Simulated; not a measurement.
# WH5O3F: molecular dynamics (part 1 of 4)

WH5O3F, computed with RHF/def2-SVP.

It belongs to a series of runs on one base structure; here: dynamics from the start.

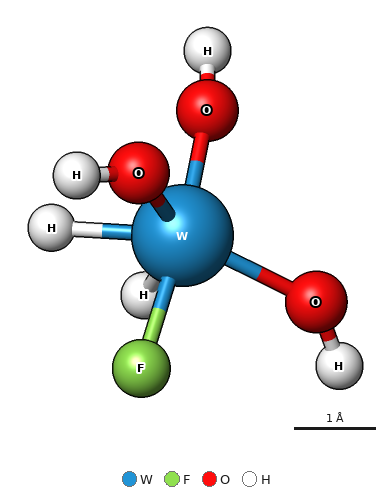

*The starting structure (ball-and-stick view, seen at a tilt). Sticks mark near contacts.*

Results in brief

| quantity | value |
| --- | --- |
| outcome | finished |
| mean temperature over the second half | 665 K |
| trajectory | 500 steps, 500 fs |
| ensemble | nvt_langevin |
| temperature in the input | 1000.0 K |
| time step | 1.0 fs |
| potential energy (last step) | −10696.3660 eV |
| mean-field energy (last step) | −10696.3660 eV |
| largest force (length of the vector) (last step) | 3.586 eV/Å |
| hardware | 2 threads of Arm Neoverse V2, 24 GiB of memory available, shared host |
| wall time | 13 min (CPU time 26 min) |
| peak memory | 0.23 GiB |

The mean temperature stays far from the 1000 K of the thermostat over the second half: the run isn't equilibrated.

Input file
```yaml
crystal:
  periodic: [false, false, false]
  atoms:
    - { symbol: W, position_ang: [0.385015, -0.31669, -0.076346] }
    - { symbol: F, position_ang: [0.499001, -0.390266, 1.805082] }
    - { symbol: O, position_ang: [2.228167, 0.13374, -0.047767] }
    - { symbol: H, position_ang: [2.769403, 0.763899, 0.40084] }
    - { symbol: H, position_ang: [0.179353, 1.317044, 0.20948] }
    - { symbol: H, position_ang: [-1.179369, 0.173561, 0.248486] }
    - { symbol: O, position_ang: [-0.374672, -2.052606, 0.021322] }
    - { symbol: H, position_ang: [-1.076856, -2.46464, 0.499223] }
    - { symbol: O, position_ang: [0.118294, -0.055587, -1.858982] }
    - { symbol: H, position_ang: [-0.141836, 0.234945, -2.715838] }
basis:
  gaussian: { orbitals: def2-SVP }
hamiltonian:
  xc: hf
md:
  timestep: 1.0
  n_steps: 500
  ensemble: nvt_langevin
  temperature: 1000.0
  initial_velocities: maxwell_boltzmann
  seed: 489419
  friction: 0.001
```

Launched with:
```bash
dft run input.yaml --threads 2 --pin off --max-ram 3072MiB --backend cpu --events-out ev --progress --plain --runs-dir out
```

Output
```
Engine: dft, aarch64-unknown-linux-gnu
Functional definition: HF
  exchange = exact_x
  correlation = 0
1185 factors; integrals over basis functions are off by at most 4.3e-4 eV
mean field evaluation 1: about -10689.1892 eV, gradient 6.5e1 eV
mean field evaluation 2: about -10689.4033 eV, gradient 6.5e1 eV
mean field evaluation 4: about -10697.0655 eV, gradient 5.4e0 eV
mean field evaluation 8: about -10697.1776 eV, gradient 5.9e-1 eV
mean field -10697.17910940 eV, -393.1140814620 hartree, gradient 7.3e-5 eV, S^2 0.000000; 0 other end points of the search recorded, 0 dependent functions left out
the calculation of the forces begins
reference -10697.17910940 eV, -393.1140814620 hartree; 26, 26 occupied and 87, 87 virtual orbitals, 1185 factors
md step     0: t =     0.00 fs  T =   900.0 K  F+E_penalty+E_count = -10697.17910940 eV  E_kin = 1.163340 eV  (44 SCF iters)
these checks for a lower state are left out or cut short: starts, cluster_reference, orbital_swaps, neighbouring_geometries, increment
1185 factors; integrals over basis functions are off by at most 6.0e-4 eV
mean field evaluation 16: about -10696.7419 eV, gradient 2.0e-1 eV
mean field -10697.08888237 eV, -393.1107656797 hartree, gradient 1.8e-5 eV, S^2 0.000000; 0 other end points of the search recorded, 0 dependent functions left out
the calculation of the forces begins
reference -10697.08888237 eV, -393.1107656797 hartree; 26, 26 occupied and 87, 87 virtual orbitals, 1185 factors
md step     1: t =     1.00 fs  T =   812.9 K  F+E_penalty+E_count = -10697.08888237 eV  E_kin = 1.050811 eV  (43 SCF iters)
[... from here on the SCF iterations and repeated set-up lines of each step are left out, up to the last step ...]
md step     2: t =     2.00 fs  T =   698.6 K  F+E_penalty+E_count = -10696.95599486 eV  E_kin = 0.903052 eV  (43 SCF iters)
md step     3: t =     3.00 fs  T =   677.4 K  F+E_penalty+E_count = -10696.93746154 eV  E_kin = 0.875637 eV  (43 SCF iters)
md step     4: t =     4.00 fs  T =   684.3 K  F+E_penalty+E_count = -10696.97931100 eV  E_kin = 0.884572 eV  (44 SCF iters)
md step     5: t =     5.00 fs  T =   612.3 K  F+E_penalty+E_count = -10696.89274954 eV  E_kin = 0.791510 eV  (44 SCF iters)
md step     6: t =     6.00 fs  T =   493.7 K  F+E_penalty+E_count = -10696.73965795 eV  E_kin = 0.638121 eV  (43 SCF iters)
md step     7: t =     7.00 fs  T =   481.8 K  F+E_penalty+E_count = -10696.74239101 eV  E_kin = 0.622732 eV  (44 SCF iters)
md step     8: t =     8.00 fs  T =   473.0 K  F+E_penalty+E_count = -10696.72697454 eV  E_kin = 0.611401 eV  (44 SCF iters)
md step     9: t =     9.00 fs  T =   356.4 K  F+E_penalty+E_count = -10696.57705796 eV  E_kin = 0.460643 eV  (44 SCF iters)
md step    10: t =    10.00 fs  T =   292.2 K  F+E_penalty+E_count = -10696.46812322 eV  E_kin = 0.377738 eV  (44 SCF iters)
md step    11: t =    11.00 fs  T =   322.6 K  F+E_penalty+E_count = -10696.51378270 eV  E_kin = 0.416959 eV  (45 SCF iters)
md step    12: t =    12.00 fs  T =   359.1 K  F+E_penalty+E_count = -10696.58456255 eV  E_kin = 0.464183 eV  (44 SCF iters)
md step    13: t =    13.00 fs  T =   308.0 K  F+E_penalty+E_count = -10696.50494930 eV  E_kin = 0.398095 eV  (45 SCF iters)
md step    14: t =    14.00 fs  T =   249.9 K  F+E_penalty+E_count = -10696.43068932 eV  E_kin = 0.323040 eV  (45 SCF iters)
md step    15: t =    15.00 fs  T =   313.9 K  F+E_penalty+E_count = -10696.53457675 eV  E_kin = 0.405751 eV  (44 SCF iters)
md step    16: t =    16.00 fs  T =   328.1 K  F+E_penalty+E_count = -10696.55325166 eV  E_kin = 0.424048 eV  (46 SCF iters)
md step    17: t =    17.00 fs  T =   271.7 K  F+E_penalty+E_count = -10696.45305545 eV  E_kin = 0.351143 eV  (47 SCF iters)
md step    18: t =    18.00 fs  T =   250.2 K  F+E_penalty+E_count = -10696.42950047 eV  E_kin = 0.323441 eV  (49 SCF iters)
md step    19: t =    19.00 fs  T =   317.9 K  F+E_penalty+E_count = -10696.52585744 eV  E_kin = 0.410944 eV  (48 SCF iters)
md step    20: t =    20.00 fs  T =   356.1 K  F+E_penalty+E_count = -10696.59591844 eV  E_kin = 0.460332 eV  (48 SCF iters)
md step    21: t =    21.00 fs  T =   300.5 K  F+E_penalty+E_count = -10696.51567281 eV  E_kin = 0.388388 eV  (47 SCF iters)
md step    22: t =    22.00 fs  T =   316.8 K  F+E_penalty+E_count = -10696.51407069 eV  E_kin = 0.409456 eV  (46 SCF iters)
md step    23: t =    23.00 fs  T =   420.9 K  F+E_penalty+E_count = -10696.65860533 eV  E_kin = 0.544084 eV  (46 SCF iters)
md step    24: t =    24.00 fs  T =   428.4 K  F+E_penalty+E_count = -10696.64592951 eV  E_kin = 0.553716 eV  (46 SCF iters)
md step    25: t =    25.00 fs  T =   352.0 K  F+E_penalty+E_count = -10696.54516507 eV  E_kin = 0.455000 eV  (46 SCF iters)
md step    26: t =    26.00 fs  T =   368.8 K  F+E_penalty+E_count = -10696.56891443 eV  E_kin = 0.476669 eV  (46 SCF iters)
md step    27: t =    27.00 fs  T =   469.0 K  F+E_penalty+E_count = -10696.70790465 eV  E_kin = 0.606244 eV  (45 SCF iters)
md step    28: t =    28.00 fs  T =   482.7 K  F+E_penalty+E_count = -10696.74622856 eV  E_kin = 0.623969 eV  (43 SCF iters)
md step    29: t =    29.00 fs  T =   435.7 K  F+E_penalty+E_count = -10696.65271414 eV  E_kin = 0.563183 eV  (43 SCF iters)
md step    30: t =    30.00 fs  T =   492.5 K  F+E_penalty+E_count = -10696.72106165 eV  E_kin = 0.636620 eV  (44 SCF iters)
md step    31: t =    31.00 fs  T =   578.4 K  F+E_penalty+E_count = -10696.85017485 eV  E_kin = 0.747596 eV  (43 SCF iters)
md step    32: t =    32.00 fs  T =   541.0 K  F+E_penalty+E_count = -10696.77992531 eV  E_kin = 0.699275 eV  (45 SCF iters)
md step    33: t =    33.00 fs  T =   489.1 K  F+E_penalty+E_count = -10696.68209015 eV  E_kin = 0.632269 eV  (44 SCF iters)
md step    34: t =    34.00 fs  T =   548.2 K  F+E_penalty+E_count = -10696.75699781 eV  E_kin = 0.708660 eV  (44 SCF iters)
md step    35: t =    35.00 fs  T =   653.0 K  F+E_penalty+E_count = -10696.92502042 eV  E_kin = 0.844119 eV  (45 SCF iters)
md step    36: t =    36.00 fs  T =   656.8 K  F+E_penalty+E_count = -10696.93177338 eV  E_kin = 0.848940 eV  (44 SCF iters)
md step    37: t =    37.00 fs  T =   591.8 K  F+E_penalty+E_count = -10696.79518835 eV  E_kin = 0.764931 eV  (44 SCF iters)
md step    38: t =    38.00 fs  T =   649.5 K  F+E_penalty+E_count = -10696.87871290 eV  E_kin = 0.839545 eV  (45 SCF iters)
md step    39: t =    39.00 fs  T =   667.8 K  F+E_penalty+E_count = -10696.93822729 eV  E_kin = 0.863158 eV  (46 SCF iters)
md step    40: t =    40.00 fs  T =   564.3 K  F+E_penalty+E_count = -10696.76754455 eV  E_kin = 0.729379 eV  (45 SCF iters)
md step    41: t =    41.00 fs  T =   469.7 K  F+E_penalty+E_count = -10696.61820891 eV  E_kin = 0.607091 eV  (45 SCF iters)
md step    42: t =    42.00 fs  T =   516.2 K  F+E_penalty+E_count = -10696.65644192 eV  E_kin = 0.667250 eV  (47 SCF iters)
md step    43: t =    43.00 fs  T =   573.3 K  F+E_penalty+E_count = -10696.73862581 eV  E_kin = 0.741008 eV  (45 SCF iters)
md step    44: t =    44.00 fs  T =   488.3 K  F+E_penalty+E_count = -10696.59403047 eV  E_kin = 0.631232 eV  (46 SCF iters)
md step    45: t =    45.00 fs  T =   390.2 K  F+E_penalty+E_count = -10696.43968891 eV  E_kin = 0.504315 eV  (45 SCF iters)
md step    46: t =    46.00 fs  T =   485.1 K  F+E_penalty+E_count = -10696.59997248 eV  E_kin = 0.626986 eV  (45 SCF iters)
md step    47: t =    47.00 fs  T =   488.4 K  F+E_penalty+E_count = -10696.60366700 eV  E_kin = 0.631331 eV  (44 SCF iters)
md step    48: t =    48.00 fs  T =   384.9 K  F+E_penalty+E_count = -10696.44019053 eV  E_kin = 0.497507 eV  (47 SCF iters)
md step    49: t =    49.00 fs  T =   355.5 K  F+E_penalty+E_count = -10696.41546321 eV  E_kin = 0.459583 eV  (46 SCF iters)
md step    50: t =    50.00 fs  T =   463.7 K  F+E_penalty+E_count = -10696.57669995 eV  E_kin = 0.599382 eV  (45 SCF iters)
md step    51: t =    51.00 fs  T =   535.9 K  F+E_penalty+E_count = -10696.68708940 eV  E_kin = 0.692652 eV  (44 SCF iters)
md step    52: t =    52.00 fs  T =   437.1 K  F+E_penalty+E_count = -10696.56143134 eV  E_kin = 0.564948 eV  (44 SCF iters)
md step    53: t =    53.00 fs  T =   434.6 K  F+E_penalty+E_count = -10696.55095777 eV  E_kin = 0.561741 eV  (42 SCF iters)
md step    54: t =    54.00 fs  T =   546.2 K  F+E_penalty+E_count = -10696.71382816 eV  E_kin = 0.706040 eV  (43 SCF iters)
md step    55: t =    55.00 fs  T =   530.0 K  F+E_penalty+E_count = -10696.66204423 eV  E_kin = 0.685105 eV  (43 SCF iters)
md step    56: t =    56.00 fs  T =   432.5 K  F+E_penalty+E_count = -10696.51188359 eV  E_kin = 0.558990 eV  (43 SCF iters)
md step    57: t =    57.00 fs  T =   436.9 K  F+E_penalty+E_count = -10696.50550482 eV  E_kin = 0.564713 eV  (45 SCF iters)
md step    58: t =    58.00 fs  T =   520.9 K  F+E_penalty+E_count = -10696.62480815 eV  E_kin = 0.673300 eV  (44 SCF iters)
md step    59: t =    59.00 fs  T =   534.5 K  F+E_penalty+E_count = -10696.65578513 eV  E_kin = 0.690923 eV  (46 SCF iters)
md step    60: t =    60.00 fs  T =   463.8 K  F+E_penalty+E_count = -10696.52025473 eV  E_kin = 0.599553 eV  (44 SCF iters)
md step    61: t =    61.00 fs  T =   479.5 K  F+E_penalty+E_count = -10696.53231585 eV  E_kin = 0.619739 eV  (48 SCF iters)
md step    62: t =    62.00 fs  T =   546.6 K  F+E_penalty+E_count = -10696.65075558 eV  E_kin = 0.706551 eV  (55 SCF iters)
md step    63: t =    63.00 fs  T =   514.4 K  F+E_penalty+E_count = -10696.57623709 eV  E_kin = 0.664880 eV  (47 SCF iters)
md step    64: t =    64.00 fs  T =   436.6 K  F+E_penalty+E_count = -10696.45691061 eV  E_kin = 0.564326 eV  (48 SCF iters)
md step    65: t =    65.00 fs  T =   468.8 K  F+E_penalty+E_count = -10696.47865380 eV  E_kin = 0.606009 eV  (48 SCF iters)
md step    66: t =    66.00 fs  T =   538.3 K  F+E_penalty+E_count = -10696.59145588 eV  E_kin = 0.695827 eV  (46 SCF iters)
md step    67: t =    67.00 fs  T =   538.6 K  F+E_penalty+E_count = -10696.59982125 eV  E_kin = 0.696187 eV  (46 SCF iters)
md step    68: t =    68.00 fs  T =   463.9 K  F+E_penalty+E_count = -10696.48453033 eV  E_kin = 0.599636 eV  (48 SCF iters)
md step    69: t =    69.00 fs  T =   481.9 K  F+E_penalty+E_count = -10696.52097290 eV  E_kin = 0.622909 eV  (47 SCF iters)
md step    70: t =    70.00 fs  T =   551.2 K  F+E_penalty+E_count = -10696.60501932 eV  E_kin = 0.712498 eV  (47 SCF iters)
md step    71: t =    71.00 fs  T =   492.9 K  F+E_penalty+E_count = -10696.52710587 eV  E_kin = 0.637108 eV  (48 SCF iters)
md step    72: t =    72.00 fs  T =   433.9 K  F+E_penalty+E_count = -10696.45093302 eV  E_kin = 0.560896 eV  (49 SCF iters)
md step    73: t =    73.00 fs  T =   490.5 K  F+E_penalty+E_count = -10696.50836636 eV  E_kin = 0.633982 eV  (46 SCF iters)
md step    74: t =    74.00 fs  T =   551.9 K  F+E_penalty+E_count = -10696.60144311 eV  E_kin = 0.713425 eV  (46 SCF iters)
md step    75: t =    75.00 fs  T =   532.3 K  F+E_penalty+E_count = -10696.57231787 eV  E_kin = 0.688065 eV  (46 SCF iters)
md step    76: t =    76.00 fs  T =   481.1 K  F+E_penalty+E_count = -10696.47813474 eV  E_kin = 0.621853 eV  (46 SCF iters)
md step    77: t =    77.00 fs  T =   503.3 K  F+E_penalty+E_count = -10696.54787040 eV  E_kin = 0.650616 eV  (46 SCF iters)
md step    78: t =    78.00 fs  T =   542.1 K  F+E_penalty+E_count = -10696.60497092 eV  E_kin = 0.700729 eV  (44 SCF iters)
md step    79: t =    79.00 fs  T =   464.9 K  F+E_penalty+E_count = -10696.50554489 eV  E_kin = 0.600930 eV  (45 SCF iters)
md step    80: t =    80.00 fs  T =   435.9 K  F+E_penalty+E_count = -10696.44168217 eV  E_kin = 0.563405 eV  (44 SCF iters)
md step    81: t =    81.00 fs  T =   474.4 K  F+E_penalty+E_count = -10696.50810934 eV  E_kin = 0.613241 eV  (44 SCF iters)
md step    82: t =    82.00 fs  T =   538.1 K  F+E_penalty+E_count = -10696.59742347 eV  E_kin = 0.695509 eV  (45 SCF iters)
md step    83: t =    83.00 fs  T =   523.9 K  F+E_penalty+E_count = -10696.57369024 eV  E_kin = 0.677213 eV  (45 SCF iters)
md step    84: t =    84.00 fs  T =   500.3 K  F+E_penalty+E_count = -10696.52055907 eV  E_kin = 0.646653 eV  (44 SCF iters)
md step    85: t =    85.00 fs  T =   557.6 K  F+E_penalty+E_count = -10696.63342174 eV  E_kin = 0.720718 eV  (44 SCF iters)
md step    86: t =    86.00 fs  T =   594.6 K  F+E_penalty+E_count = -10696.68551662 eV  E_kin = 0.768546 eV  (45 SCF iters)
md step    87: t =    87.00 fs  T =   535.1 K  F+E_penalty+E_count = -10696.60671563 eV  E_kin = 0.691712 eV  (44 SCF iters)
md step    88: t =    88.00 fs  T =   521.7 K  F+E_penalty+E_count = -10696.59134069 eV  E_kin = 0.674388 eV  (46 SCF iters)
md step    89: t =    89.00 fs  T =   582.4 K  F+E_penalty+E_count = -10696.67867026 eV  E_kin = 0.752813 eV  (47 SCF iters)
md step    90: t =    90.00 fs  T =   645.8 K  F+E_penalty+E_count = -10696.76672509 eV  E_kin = 0.834709 eV  (44 SCF iters)
md step    91: t =    91.00 fs  T =   650.9 K  F+E_penalty+E_count = -10696.75646281 eV  E_kin = 0.841334 eV  (44 SCF iters)
md step    92: t =    92.00 fs  T =   618.0 K  F+E_penalty+E_count = -10696.70367371 eV  E_kin = 0.798781 eV  (44 SCF iters)
md step    93: t =    93.00 fs  T =   642.8 K  F+E_penalty+E_count = -10696.76212457 eV  E_kin = 0.830834 eV  (45 SCF iters)
md step    94: t =    94.00 fs  T =   636.6 K  F+E_penalty+E_count = -10696.75139996 eV  E_kin = 0.822898 eV  (47 SCF iters)
md step    95: t =    95.00 fs  T =   561.5 K  F+E_penalty+E_count = -10696.64198238 eV  E_kin = 0.725821 eV  (47 SCF iters)
md step    96: t =    96.00 fs  T =   514.3 K  F+E_penalty+E_count = -10696.58150749 eV  E_kin = 0.664803 eV  (47 SCF iters)
md step    97: t =    97.00 fs  T =   528.6 K  F+E_penalty+E_count = -10696.60481709 eV  E_kin = 0.683279 eV  (46 SCF iters)
md step    98: t =    98.00 fs  T =   567.0 K  F+E_penalty+E_count = -10696.64804443 eV  E_kin = 0.732901 eV  (46 SCF iters)
md step    99: t =    99.00 fs  T =   548.9 K  F+E_penalty+E_count = -10696.60654663 eV  E_kin = 0.709477 eV  (45 SCF iters)
md step   100: t =   100.00 fs  T =   505.7 K  F+E_penalty+E_count = -10696.51583486 eV  E_kin = 0.653608 eV  (46 SCF iters)
md step   101: t =   101.00 fs  T =   519.8 K  F+E_penalty+E_count = -10696.55287052 eV  E_kin = 0.671864 eV  (47 SCF iters)
md step   102: t =   102.00 fs  T =   526.3 K  F+E_penalty+E_count = -10696.53713519 eV  E_kin = 0.680273 eV  (48 SCF iters)
md step   103: t =   103.00 fs  T =   455.6 K  F+E_penalty+E_count = -10696.44597991 eV  E_kin = 0.588895 eV  (48 SCF iters)
md step   104: t =   104.00 fs  T =   436.8 K  F+E_penalty+E_count = -10696.40894482 eV  E_kin = 0.564660 eV  (45 SCF iters)
md step   105: t =   105.00 fs  T =   438.3 K  F+E_penalty+E_count = -10696.43491038 eV  E_kin = 0.566531 eV  (46 SCF iters)
md step   106: t =   106.00 fs  T =   451.8 K  F+E_penalty+E_count = -10696.47618738 eV  E_kin = 0.584012 eV  (47 SCF iters)
md step   107: t =   107.00 fs  T =   424.7 K  F+E_penalty+E_count = -10696.44128784 eV  E_kin = 0.548943 eV  (48 SCF iters)
md step   108: t =   108.00 fs  T =   380.6 K  F+E_penalty+E_count = -10696.34948943 eV  E_kin = 0.492028 eV  (48 SCF iters)
md step   109: t =   109.00 fs  T =   386.7 K  F+E_penalty+E_count = -10696.38814217 eV  E_kin = 0.499801 eV  (48 SCF iters)
md step   110: t =   110.00 fs  T =   390.4 K  F+E_penalty+E_count = -10696.41222621 eV  E_kin = 0.504685 eV  (46 SCF iters)
md step   111: t =   111.00 fs  T =   355.1 K  F+E_penalty+E_count = -10696.36276505 eV  E_kin = 0.459009 eV  (46 SCF iters)
md step   112: t =   112.00 fs  T =   324.4 K  F+E_penalty+E_count = -10696.34217262 eV  E_kin = 0.419373 eV  (46 SCF iters)
md step   113: t =   113.00 fs  T =   366.2 K  F+E_penalty+E_count = -10696.38298788 eV  E_kin = 0.473382 eV  (46 SCF iters)
md step   114: t =   114.00 fs  T =   394.6 K  F+E_penalty+E_count = -10696.45577571 eV  E_kin = 0.510051 eV  (46 SCF iters)
md step   115: t =   115.00 fs  T =   399.4 K  F+E_penalty+E_count = -10696.44492669 eV  E_kin = 0.516305 eV  (46 SCF iters)
md step   116: t =   116.00 fs  T =   396.1 K  F+E_penalty+E_count = -10696.41854803 eV  E_kin = 0.511955 eV  (44 SCF iters)
md step   117: t =   117.00 fs  T =   450.1 K  F+E_penalty+E_count = -10696.50927969 eV  E_kin = 0.581831 eV  (45 SCF iters)
md step   118: t =   118.00 fs  T =   466.9 K  F+E_penalty+E_count = -10696.53715938 eV  E_kin = 0.603567 eV  (46 SCF iters)
md step   119: t =   119.00 fs  T =   451.8 K  F+E_penalty+E_count = -10696.50813616 eV  E_kin = 0.584033 eV  (47 SCF iters)
md step   120: t =   120.00 fs  T =   439.7 K  F+E_penalty+E_count = -10696.50508268 eV  E_kin = 0.568330 eV  (46 SCF iters)
md step   121: t =   121.00 fs  T =   485.0 K  F+E_penalty+E_count = -10696.54536523 eV  E_kin = 0.626896 eV  (46 SCF iters)
md step   122: t =   122.00 fs  T =   508.0 K  F+E_penalty+E_count = -10696.61208614 eV  E_kin = 0.656652 eV  (46 SCF iters)
md step   123: t =   123.00 fs  T =   491.9 K  F+E_penalty+E_count = -10696.59236970 eV  E_kin = 0.635797 eV  (47 SCF iters)
md step   124: t =   124.00 fs  T =   476.1 K  F+E_penalty+E_count = -10696.56188217 eV  E_kin = 0.615434 eV  (48 SCF iters)
md step   125: t =   125.00 fs  T =   502.9 K  F+E_penalty+E_count = -10696.61984984 eV  E_kin = 0.650069 eV  (47 SCF iters)
md step   126: t =   126.00 fs  T =   486.6 K  F+E_penalty+E_count = -10696.61248239 eV  E_kin = 0.628996 eV  (46 SCF iters)
md step   127: t =   127.00 fs  T =   458.6 K  F+E_penalty+E_count = -10696.57341310 eV  E_kin = 0.592808 eV  (48 SCF iters)
md step   128: t =   128.00 fs  T =   458.8 K  F+E_penalty+E_count = -10696.56888514 eV  E_kin = 0.593076 eV  (47 SCF iters)
md step   129: t =   129.00 fs  T =   481.7 K  F+E_penalty+E_count = -10696.61061708 eV  E_kin = 0.622644 eV  (46 SCF iters)
md step   130: t =   130.00 fs  T =   541.7 K  F+E_penalty+E_count = -10696.67199809 eV  E_kin = 0.700182 eV  (46 SCF iters)
md step   131: t =   131.00 fs  T =   525.7 K  F+E_penalty+E_count = -10696.63885204 eV  E_kin = 0.679559 eV  (45 SCF iters)
md step   132: t =   132.00 fs  T =   537.6 K  F+E_penalty+E_count = -10696.64449239 eV  E_kin = 0.694872 eV  (45 SCF iters)
md step   133: t =   133.00 fs  T =   567.2 K  F+E_penalty+E_count = -10696.67194913 eV  E_kin = 0.733182 eV  (44 SCF iters)
md step   134: t =   134.00 fs  T =   548.9 K  F+E_penalty+E_count = -10696.63745543 eV  E_kin = 0.709489 eV  (44 SCF iters)
md step   135: t =   135.00 fs  T =   527.9 K  F+E_penalty+E_count = -10696.61191777 eV  E_kin = 0.682383 eV  (44 SCF iters)
md step   136: t =   136.00 fs  T =   551.7 K  F+E_penalty+E_count = -10696.61827509 eV  E_kin = 0.713122 eV  (44 SCF iters)
md step   137: t =   137.00 fs  T =   572.9 K  F+E_penalty+E_count = -10696.66978016 eV  E_kin = 0.740506 eV  (44 SCF iters)
md step   138: t =   138.00 fs  T =   589.7 K  F+E_penalty+E_count = -10696.70827523 eV  E_kin = 0.762274 eV  (44 SCF iters)
md step   139: t =   139.00 fs  T =   572.7 K  F+E_penalty+E_count = -10696.66343222 eV  E_kin = 0.740260 eV  (44 SCF iters)
md step   140: t =   140.00 fs  T =   572.9 K  F+E_penalty+E_count = -10696.69038339 eV  E_kin = 0.740484 eV  (44 SCF iters)
md step   141: t =   141.00 fs  T =   569.9 K  F+E_penalty+E_count = -10696.69220505 eV  E_kin = 0.736688 eV  (44 SCF iters)
md step   142: t =   142.00 fs  T =   539.4 K  F+E_penalty+E_count = -10696.65052576 eV  E_kin = 0.697279 eV  (44 SCF iters)
md step   143: t =   143.00 fs  T =   529.6 K  F+E_penalty+E_count = -10696.64368435 eV  E_kin = 0.684607 eV  (44 SCF iters)
md step   144: t =   144.00 fs  T =   531.9 K  F+E_penalty+E_count = -10696.65528671 eV  E_kin = 0.687502 eV  (44 SCF iters)
md step   145: t =   145.00 fs  T =   544.6 K  F+E_penalty+E_count = -10696.68148912 eV  E_kin = 0.703943 eV  (44 SCF iters)
md step   146: t =   146.00 fs  T =   506.1 K  F+E_penalty+E_count = -10696.67310664 eV  E_kin = 0.654207 eV  (44 SCF iters)
md step   147: t =   147.00 fs  T =   494.3 K  F+E_penalty+E_count = -10696.62858674 eV  E_kin = 0.638938 eV  (45 SCF iters)
```
